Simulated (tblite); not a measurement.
# C₁₂H₂₀SSi: geometry relaxation

System: C₁₂H₂₀SSi.
Method: GFN2-xTB geometry optimisation, gas phase (tblite 0.8.0).

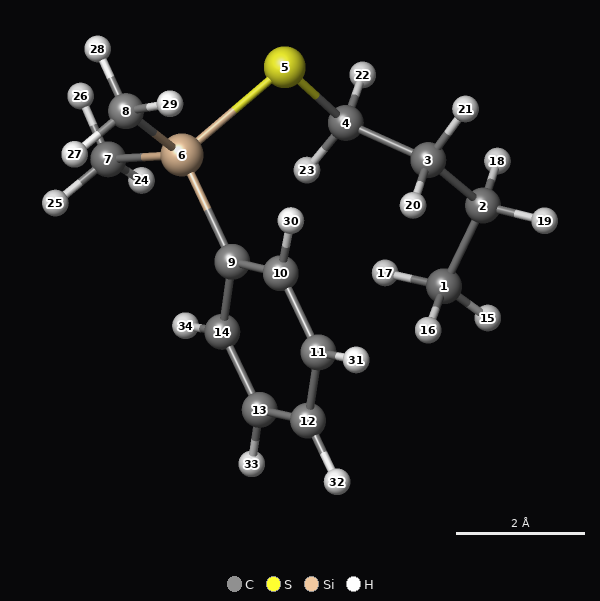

*The starting structure (ball-and-stick view, seen at a tilt; atoms are numbered from 1 in the order of the input).*

Bond lengths as drawn: C–C 1.39 to 1.53 Å, C–H 1.08 to 1.10 Å, C–S 1.83 Å, C–Si 1.86 to 1.89 Å and S–Si 2.17 Å.

### Input
```
{"job": {"xc": "GFN2-xTB", "basis": "xTB", "kind": "relax"}, "charge": 0, "multiplicity": 1}
C      2.627400    -1.480000    -1.535300
C      2.652100    -2.167400    -0.191300
C      1.575500    -1.693200     0.782500
C      1.780900    -0.242700     1.237900
S      0.484200     0.245400     2.430400
Si    -0.874500     1.483700     1.270800
C      0.013400     3.077100     0.874600
C     -2.365000     1.816000     2.328800
C     -1.331400     0.511700    -0.280400
C     -2.162300    -0.625300    -0.185900
C     -2.504300    -1.354200    -1.333600
C     -2.035500    -0.959900    -2.579400
C     -1.222800     0.168600    -2.681100
C     -0.866800     0.898000    -1.554800
H      3.358200    -1.912700    -2.203000
H      1.632400    -1.582200    -1.990200
H      2.848500    -0.408000    -1.444100
H      3.643800    -2.042200     0.273200
H      2.525600    -3.245600    -0.336200
H      0.595600    -1.799400     0.300300
H      1.563100    -2.351200     1.654500
H      2.740500    -0.174000     1.770600
H      1.828900     0.453800     0.417300
H      0.928600     2.887800     0.316800
H     -0.620800     3.738700     0.282500
H      0.269100     3.609700     1.800100
H     -3.105800     2.410800     1.776500
H     -2.102900     2.365400     3.233700
H     -2.853900     0.880300     2.631000
H     -2.531000    -0.967700     0.780200
H     -3.126900    -2.231200    -1.243100
H     -2.301300    -1.522900    -3.465700
H     -0.850400     0.475800    -3.667700
H     -0.225500     1.766500    -1.672200
```

The first line tells a small driver script what to run in tblite; the rest is the geometry in Å.

Hardware: 1 CPU thread, shared host.

Launched with:
```bash
OMP_NUM_THREADS=1 python <driver script> task.json out
```

### The program's output
```
step      E/eV     max force
  0   -1111.86547    1.154
  1   -1111.94171    0.494
  2   -1111.96065    0.293
  3   -1111.97633    0.247
  4   -1111.98238    0.144
  5   -1111.98625    0.158
  6   -1111.98933    0.131
  7   -1111.99192    0.130
  8   -1111.99338    0.075
  9   -1111.99425    0.057
 10   -1111.99503    0.068
 11   -1111.99577    0.073
 12   -1111.99641    0.051
 13   -1111.99699    0.054
 14   -1111.99755    0.061
 15   -1111.99810    0.060
 16   -1111.99865    0.050
 17   -1111.99927    0.051
 18   -1112.00004    0.056
 19   -1112.00088    0.082
 20   -1112.00161    0.074
 21   -1112.00215    0.040
 22   -1112.00263    0.064
 23   -1112.00312    0.073
 24   -1112.00357    0.054
 25   -1112.00389    0.039
 26   -1112.00389    0.039
 27   -1112.00403    0.028
 28   -1112.00445    0.043
 29   -1112.00457    0.044
 30   -1112.00486    0.025
 31   -1112.00502    0.035
 32   -1112.00523    0.051
 33   -1112.00545    0.048
 34   -1112.00568    0.030
 35   -1112.00586    0.029
 36   -1112.00602    0.040
 37   -1112.00622    0.051
 38   -1112.00645    0.041
 39   -1112.00668    0.032
 40   -1112.00690    0.037
 41   -1112.00713    0.048
 42   -1112.00741    0.059
 43   -1112.00773    0.048
 44   -1112.00807    0.042
 45   -1112.00845    0.046
 46   -1112.00896    0.069
 47   -1112.00967    0.085
 48   -1112.01047    0.072
 49   -1112.01126    0.055
 50   -1112.01210    0.074
 51   -1112.01323    0.114
 52   -1112.01468    0.124
 53   -1112.01598    0.084
 54   -1112.01669    0.043
 55   -1112.01703    0.034
 56   -1112.01733    0.039
 57   -1112.01769    0.036
 58   -1112.01806    0.034
 59   -1112.01841    0.035
 60   -1112.01875    0.044
 61   -1112.01907    0.042
 62   -1112.01932    0.029
 63   -1112.01949    0.030
 64   -1112.01961    0.030
 65   -1112.01975    0.028
 66   -1112.01992    0.035
 67   -1112.02015    0.034
 68   -1112.02043    0.055
 69   -1112.02074    0.059
 70   -1112.02103    0.042
 71   -1112.02125    0.035
 72   -1112.02143    0.040
 73   -1112.02160    0.037
 74   -1112.02177    0.032
 75   -1112.02194    0.029
 76   -1112.02209    0.027
 77   -1112.02226    0.031
 78   -1112.02246    0.031
 79   -1112.02266    0.029
 80   -1112.02282    0.022
 81   -1112.02295    0.024
 82   -1112.02307    0.024
 83   -1112.02319    0.023
 84   -1112.02327    0.015
 85   -1112.02331    0.012
 86   -1112.02334    0.013
 87   -1112.02337    0.012
 88   -1112.02340    0.011
 89   -1112.02343    0.009
 90   -1112.02345    0.010
 91   -1112.02348    0.011
 92   -1112.02351    0.014
 93   -1112.02354    0.014
 94   -1112.02357    0.010
 95   -1112.02359    0.010
 96   -1112.02362    0.011
 97   -1112.02366    0.012
 98   -1112.02369    0.012
 99   -1112.02372    0.013
100   -1112.02376    0.014
101   -1112.02380    0.014
102   -1112.02384    0.012
103   -1112.02387    0.012
104   -1112.02391    0.013
105   -1112.02394    0.016
106   -1112.02398    0.016
107   -1112.02400    0.013
108   -1112.02403    0.012
109   -1112.02405    0.010
110   -1112.02407    0.011
111   -1112.02409    0.009
112   -1112.02410    0.011
113   -1112.02412    0.014
114   -1112.02415    0.014
115   -1112.02419    0.013
116   -1112.02422    0.009
117   -1112.02424    0.007
118   -1112.02425    0.008
119   -1112.02426    0.007
120   -1112.02427    0.007
121   -1112.02428    0.006
122   -1112.02429    0.006
123   -1112.02430    0.006
124   -1112.02431    0.005
125   -1112.02431    0.004
```

### Trajectory as extended XYZ (Å, eV, eV/Å), 6 of the 12 frames kept, from step=0 to step=125
```
34
Properties=species:S:1:pos:R:3:forces:R:3 step=0 energy=-1111.86547
C     2.6274   -1.4800   -1.5353   -0.4760   0.5660  -0.2310
C     2.6521   -2.1674   -0.1913    0.4730  -0.3590   0.4950
C     1.5755   -1.6932    0.7825   -0.2500   0.2400  -0.2270
C     1.7809   -0.2427    1.2379    0.4080  -0.6620   0.3020
S     0.4842    0.2454    2.4304    0.0810  -0.0230   0.1830
Si   -0.8745    1.4837    1.2708    0.4320  -0.7690  -0.2360
C     0.0134    3.0771    0.8746    0.2440   0.7920  -0.0440
C    -2.3650    1.8160    2.3288   -1.0540   0.0480   0.4680
C    -1.3314    0.5117   -0.2804   -0.3310  -0.4100  -0.6340
C    -2.1623   -0.6253   -0.1859    0.2840   0.0960  -0.6990
C    -2.5043   -1.3542   -1.3336    0.3230   0.4810   0.4310
C    -2.0355   -0.9599   -2.5794    0.1410   0.2940   0.2370
C    -1.2228    0.1686   -2.6811    0.0900  -0.0390  -0.2670
C    -0.8668    0.8980   -1.5548   -0.3570  -0.4740   0.2860
H     3.3582   -1.9127   -2.2030    0.1400  -0.1100  -0.1290
H     1.6324   -1.5822   -1.9902    0.2730   0.0550   0.0820
H     2.8485   -0.4080   -1.4441   -0.0700  -0.3190  -0.0150
H     3.6438   -2.0422    0.2732   -0.2120   0.0760  -0.0890
H     2.5256   -3.2456   -0.3362   -0.0710   0.0610  -0.0490
H     0.5956   -1.7994    0.3003    0.0640   0.1600   0.0280
H     1.5631   -2.3512    1.6545    0.0770   0.1500   0.0520
H     2.7405   -0.1740    1.7706   -0.2710   0.0100   0.0380
H     1.8289    0.4538    0.4173   -0.2790   0.1550  -0.2710
H     0.9286    2.8878    0.3168   -0.0200   0.1740   0.0820
H    -0.6208    3.7387    0.2825    0.1760  -0.0490   0.0440
H     0.2691    3.6097    1.8001    0.0270  -0.1520  -0.3550
H    -3.1058    2.4108    1.7765    0.2480  -0.2130   0.2370
H    -2.1029    2.3654    3.2337   -0.0710  -0.1320  -0.1350
H    -2.8539    0.8803    2.6310    0.1470   0.3860  -0.0350
H    -2.5310   -0.9677    0.7802    0.1660   0.2140  -0.2550
H    -3.1269   -2.2312   -1.2431   -0.0320  -0.0070   0.0080
H    -2.3013   -1.5229   -3.4657    0.0390   0.0680   0.0910
H    -0.8504    0.4758   -3.6677   -0.1810  -0.1350   0.4790
H    -0.2255    1.7665   -1.6722   -0.1600  -0.1740   0.1290
34
Properties=species:S:1:pos:R:3:forces:R:3 step=22 energy=-1112.00263
C     2.6041   -1.4622   -1.5344   -0.0130   0.0100  -0.0030
C     2.6395   -2.1610   -0.1810   -0.0080   0.0020   0.0150
C     1.5408   -1.6807    0.7684   -0.0190   0.0080   0.0080
C     1.7601   -0.2571    1.2542    0.0010  -0.0120  -0.0020
S     0.4934    0.2241    2.4890   -0.0370   0.0360  -0.0370
Si   -0.8355    1.4513    1.2744    0.0040   0.0100   0.0110
C     0.0415    3.0909    0.8485    0.0090  -0.0020  -0.0030
C    -2.3649    1.7888    2.3452   -0.0170  -0.0050   0.0110
C    -1.3051    0.4877   -0.2931    0.0070   0.0030   0.0090
C    -2.1207   -0.6396   -0.2041    0.0170   0.0060   0.0000
C    -2.4776   -1.3552   -1.3321   -0.0020  -0.0040   0.0200
C    -2.0172   -0.9639   -2.5780    0.0010   0.0230   0.0040
C    -1.2047    0.1515   -2.6850    0.0130   0.0110  -0.0030
C    -0.8559    0.8692   -1.5544    0.0050  -0.0120   0.0060
H     3.3357   -1.9063   -2.2057   -0.0080   0.0110  -0.0090
H     1.6176   -1.5583   -1.9833   -0.0060  -0.0010  -0.0160
H     2.8329   -0.4040   -1.4363    0.0040   0.0020   0.0050
H     3.6155   -2.0071    0.2849   -0.0020  -0.0010   0.0070
H     2.5116   -3.2348   -0.3339    0.0020   0.0010  -0.0110
H     0.5731   -1.7430    0.2644   -0.0130   0.0100   0.0030
H     1.5059   -2.3401    1.6386   -0.0040   0.0180   0.0070
H     2.7181   -0.1619    1.7656    0.0030  -0.0200  -0.0230
H     1.7152    0.4559    0.4345    0.0260  -0.0040   0.0030
H     0.9655    2.9345    0.2978   -0.0170   0.0020  -0.0010
H    -0.6004    3.7319    0.2503    0.0310  -0.0200   0.0090
H     0.2967    3.6315    1.7566   -0.0170  -0.0210  -0.0240
H    -3.0923    2.3822    1.7994    0.0100  -0.0250   0.0200
H    -2.0950    2.3319    3.2455   -0.0010  -0.0190  -0.0170
H    -2.8439    0.8645    2.6515   -0.0090   0.0260   0.0050
H    -2.4789   -0.9607    0.7642    0.0200   0.0160  -0.0130
H    -3.1202   -2.2184   -1.2414    0.0020  -0.0320   0.0080
H    -2.2945   -1.5218   -3.4606    0.0070   0.0000   0.0050
H    -0.8454    0.4665   -3.6540    0.0150   0.0010  -0.0120
H    -0.2284    1.7432   -1.6581   -0.0040  -0.0180   0.0170
34
Properties=species:S:1:pos:R:3:forces:R:3 step=45 energy=-1112.00845
C     2.5732   -1.4415   -1.5400   -0.0090   0.0000  -0.0030
C     2.5970   -2.1557   -0.1935   -0.0090   0.0030   0.0000
C     1.5064   -1.6658    0.7603   -0.0130   0.0070   0.0050
C     1.7635   -0.2518    1.2538   -0.0200   0.0070   0.0200
S     0.5103    0.2665    2.4890    0.0110  -0.0350   0.0080
Si   -0.8450    1.4620    1.2780   -0.0100   0.0090  -0.0210
C     0.0414    3.0888    0.8350    0.0190  -0.0010  -0.0050
C    -2.3729    1.7848    2.3574    0.0070  -0.0140   0.0030
C    -1.2931    0.4859   -0.2873   -0.0020  -0.0020   0.0000
C    -2.0961   -0.6492   -0.1993    0.0000  -0.0160   0.0180
C    -2.4414   -1.3741   -1.3245    0.0110   0.0050   0.0050
C    -1.9856   -0.9752   -2.5698   -0.0110  -0.0090  -0.0130
C    -1.1762    0.1418   -2.6782    0.0100   0.0020   0.0110
C    -0.8348    0.8606   -1.5467    0.0160   0.0130   0.0070
H     3.3092   -1.8789   -2.2110   -0.0060   0.0080  -0.0020
H     1.5907   -1.5307   -1.9991   -0.0090   0.0010  -0.0030
H     2.8033   -0.3849   -1.4281    0.0050  -0.0060   0.0000
H     3.5743   -2.0192    0.2756   -0.0050  -0.0080  -0.0030
H     2.4552   -3.2259   -0.3584   -0.0040   0.0010  -0.0070
H     0.5363   -1.7064    0.2598   -0.0100   0.0200  -0.0150
H     1.4597   -2.3283    1.6272    0.0050   0.0000   0.0080
H     2.7219   -0.1950    1.7703   -0.0070   0.0100  -0.0130
H     1.7501    0.4658    0.4367    0.0020   0.0030   0.0210
H     0.9695    2.8995    0.3032    0.0150   0.0350  -0.0260
H    -0.5774    3.7293    0.2142    0.0070  -0.0150   0.0000
H     0.2962    3.6413    1.7348   -0.0180   0.0010   0.0040
H    -3.1105    2.3768    1.8249    0.0160  -0.0170  -0.0050
H    -2.1015    2.3206    3.2612    0.0160  -0.0020  -0.0080
H    -2.8416    0.8549    2.6605   -0.0210   0.0010   0.0020
H    -2.4514   -0.9698    0.7686   -0.0100  -0.0090   0.0350
H    -3.0660   -2.2510   -1.2311   -0.0020   0.0070  -0.0040
H    -2.2636   -1.5310   -3.4524    0.0100  -0.0320  -0.0260
H    -0.8111    0.4550   -3.6463   -0.0020  -0.0050   0.0060
H    -0.2038    1.7305   -1.6470    0.0150   0.0380   0.0010
34
Properties=species:S:1:pos:R:3:forces:R:3 step=79 energy=-1112.02266
C     2.4414   -1.3640   -1.5766   -0.0050  -0.0090  -0.0090
C     2.4401   -2.1369   -0.2622    0.0140   0.0020  -0.0220
C     1.4012   -1.6179    0.7322    0.0090  -0.0140  -0.0170
C     1.7705   -0.2577    1.2978   -0.0040   0.0010   0.0020
S     0.5441    0.3094    2.5328   -0.0180   0.0050   0.0040
Si   -0.8154    1.4709    1.2896    0.0130  -0.0250  -0.0050
C     0.0370    3.1089    0.8179   -0.0070  -0.0030  -0.0010
C    -2.3484    1.7784    2.3654    0.0040   0.0020  -0.0090
C    -1.2393    0.4716   -0.2684   -0.0080   0.0120   0.0030
C    -2.0138   -0.6834   -0.1735    0.0050   0.0030   0.0130
C    -2.3082   -1.4432   -1.2906    0.0020   0.0030   0.0060
C    -1.8275   -1.0635   -2.5332   -0.0110   0.0060   0.0100
C    -1.0586    0.0820   -2.6481    0.0020   0.0010   0.0080
C    -0.7702    0.8391   -1.5262    0.0070   0.0020   0.0130
H     3.1420   -1.8126   -2.2778   -0.0020   0.0010   0.0090
H     1.4498   -1.3785   -2.0248   -0.0040   0.0140   0.0050
H     2.7350   -0.3278   -1.4242   -0.0110  -0.0240   0.0030
H     3.4328   -2.0869    0.1909    0.0010  -0.0100   0.0080
H     2.2224   -3.1870   -0.4696    0.0030   0.0090  -0.0130
H     0.4294   -1.5545    0.2394   -0.0110  -0.0050  -0.0050
H     1.3085   -2.3227    1.5613    0.0090   0.0090   0.0110
H     2.7210   -0.3085    1.8279    0.0050   0.0140   0.0160
H     1.8353    0.4988    0.5194    0.0030   0.0040  -0.0060
H     0.9967    2.9466    0.3350    0.0020  -0.0020   0.0000
H    -0.5813    3.6913    0.1424   -0.0010   0.0160  -0.0060
H     0.2193    3.7105    1.7033    0.0010   0.0020   0.0060
H    -3.0810    2.3735    1.8309   -0.0110   0.0060   0.0020
H    -2.0771    2.3098    3.2715    0.0010   0.0040  -0.0010
H    -2.8230    0.8497    2.6636    0.0050  -0.0050  -0.0080
H    -2.3806   -0.9927    0.7949   -0.0080  -0.0070  -0.0050
H    -2.9116   -2.3341   -1.1907    0.0090  -0.0030  -0.0130
H    -2.0526   -1.6571   -3.4075    0.0020   0.0000   0.0020
H    -0.6817    0.3878   -3.6140    0.0000  -0.0120   0.0020
H    -0.1697    1.7306   -1.6312    0.0050   0.0040  -0.0030
34
Properties=species:S:1:pos:R:3:forces:R:3 step=102 energy=-1112.02384
C     2.4255   -1.3559   -1.5850   -0.0040  -0.0050   0.0070
C     2.4330   -2.1391   -0.2771   -0.0030  -0.0020   0.0100
C     1.4065   -1.6260    0.7339   -0.0020   0.0070   0.0020
C     1.7679   -0.2622    1.2986    0.0020   0.0000  -0.0040
S     0.5325    0.3017    2.5289    0.0050   0.0030  -0.0090
Si   -0.8171    1.4775    1.2887    0.0060   0.0060   0.0050
C     0.0347    3.1186    0.8244    0.0010   0.0010   0.0020
C    -2.3542    1.7852    2.3584    0.0010   0.0020  -0.0010
C    -1.2389    0.4768   -0.2667   -0.0020  -0.0020   0.0000
C    -2.0109   -0.6797   -0.1685   -0.0010  -0.0030  -0.0030
C    -2.2968   -1.4467   -1.2826    0.0030  -0.0050  -0.0030
C    -1.8112   -1.0723   -2.5246    0.0000   0.0020  -0.0030
C    -1.0418    0.0724   -2.6416    0.0050  -0.0020  -0.0010
C    -0.7608    0.8370   -1.5230    0.0000  -0.0020  -0.0010
H     3.1072   -1.8119   -2.2996   -0.0020   0.0060  -0.0020
H     1.4266   -1.3484   -2.0164   -0.0050   0.0020   0.0000
H     2.7391   -0.3267   -1.4288    0.0000  -0.0050   0.0010
H     3.4304   -2.1020    0.1670    0.0000  -0.0010   0.0000
H     2.2040   -3.1852   -0.4921    0.0090   0.0010  -0.0080
H     0.4266   -1.5710    0.2551    0.0000  -0.0050   0.0050
H     1.3333   -2.3311    1.5651   -0.0030   0.0050  -0.0070
H     2.7155   -0.3054    1.8354   -0.0030   0.0030  -0.0040
H     1.8333    0.4928    0.5186   -0.0060   0.0010   0.0020
H     0.9956    2.9601    0.3422   -0.0040  -0.0040   0.0000
H    -0.5827    3.7058    0.1512    0.0030  -0.0030   0.0020
H     0.2156    3.7160    1.7134    0.0000  -0.0040   0.0010
H    -3.0859    2.3816    1.8236   -0.0010  -0.0020  -0.0020
H    -2.0869    2.3151    3.2667    0.0010  -0.0030   0.0000
H    -2.8287    0.8548    2.6518    0.0000   0.0030  -0.0010
H    -2.3845   -0.9861    0.7982    0.0050   0.0050   0.0040
H    -2.8937   -2.3419   -1.1828   -0.0070   0.0020  -0.0010
H    -2.0312   -1.6706   -3.3970    0.0060  -0.0030   0.0030
H    -0.6556    0.3683   -3.6068   -0.0050   0.0030  -0.0030
H    -0.1597    1.7280   -1.6309    0.0020  -0.0010   0.0080
34
Properties=species:S:1:pos:R:3:forces:R:3 step=125 energy=-1112.02431
C     2.4101   -1.3486   -1.5839   -0.0010   0.0000  -0.0020
C     2.4287   -2.1395   -0.2809    0.0000   0.0010  -0.0020
C     1.4079   -1.6312    0.7382    0.0010  -0.0010  -0.0010
C     1.7612   -0.2590    1.2871    0.0000   0.0000  -0.0010
S     0.5346    0.3015    2.5273   -0.0010  -0.0010   0.0040
Si   -0.8173    1.4783    1.2916   -0.0020   0.0030   0.0000
C     0.0407    3.1168    0.8307    0.0000   0.0010   0.0000
C    -2.3594    1.7868    2.3534    0.0000   0.0000   0.0000
C    -1.2362    0.4768   -0.2640    0.0000  -0.0010   0.0000
C    -2.0108   -0.6782   -0.1669    0.0020  -0.0010  -0.0010
C    -2.2911   -1.4480   -1.2805   -0.0020  -0.0010  -0.0010
C    -1.7972   -1.0779   -2.5206    0.0010   0.0010   0.0000
C    -1.0273    0.0667   -2.6370   -0.0010   0.0000  -0.0010
C    -0.7521    0.8340   -1.5187    0.0030  -0.0010   0.0000
H     3.0791   -1.8035   -2.3110   -0.0010   0.0000   0.0000
H     1.4055   -1.3308   -2.0017   -0.0010  -0.0020  -0.0020
H     2.7332   -0.3229   -1.4248    0.0010  -0.0010  -0.0020
H     3.4291   -2.1028    0.1564   -0.0010   0.0010   0.0010
H     2.2010   -3.1848   -0.5010    0.0000   0.0010   0.0030
H     0.4221   -1.5908    0.2703   -0.0010   0.0010   0.0020
H     1.3513   -2.3308    1.5750    0.0010   0.0000   0.0000
H     2.7166   -0.2861    1.8108   -0.0010  -0.0010   0.0010
H     1.8062    0.4898    0.5001   -0.0010   0.0020  -0.0010
H     0.9988    2.9539    0.3445    0.0000  -0.0010   0.0010
H    -0.5752    3.7100    0.1619    0.0000   0.0010   0.0000
H     0.2285    3.7090    1.7216   -0.0010  -0.0010   0.0000
H    -3.0869    2.3842    1.8140    0.0010   0.0000   0.0030
H    -2.0973    2.3149    3.2642    0.0000   0.0000  -0.0010
H    -2.8373    0.8568    2.6424    0.0010   0.0010   0.0000
H    -2.3898   -0.9803    0.7990    0.0020   0.0000  -0.0010
H    -2.8918   -2.3408   -1.1822    0.0000  -0.0010  -0.0010
H    -2.0103   -1.6800   -3.3920    0.0000   0.0000   0.0000
H    -0.6381    0.3611   -3.6014    0.0010   0.0000  -0.0010
H    -0.1499    1.7245   -1.6244    0.0010  -0.0010   0.0000
```

### Summary

- outcome: converged
- total energy: −1112.0243 eV
- wall time: 5.5 s
- peak memory: 0.25 GiB

Hardware: one thread of Intel Xeon Platinum 8488C. The machine was shared with other jobs.
